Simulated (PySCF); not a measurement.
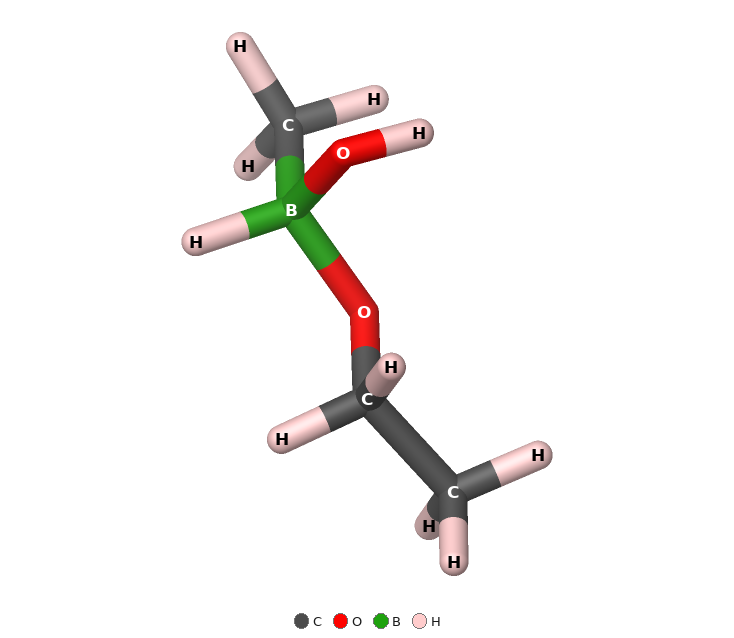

Charge −1, singlet. Computed geometry: GFN2-xTB optimisation. No frequency run is at hand to confirm it as a minimum. Properties computed with PBE0/def2-SVPD, gas phase (PySCF 2.14.0).

> What is the HOMO energy (Kohn–Sham orbital)?

−1.80 eV.

> Give the mean static polarisability at this level.

77.4 bohr³.

The geometry is semi-empirical. Around B such bond lengths and angles can be off by a tenth of an ångström or more and by several degrees, and values that hang on the shape move with them.

The TDDFT PBE0/def2-SVPD run behind this (16 atoms in its input) took 32 s of wall time on one thread (processor not recorded).
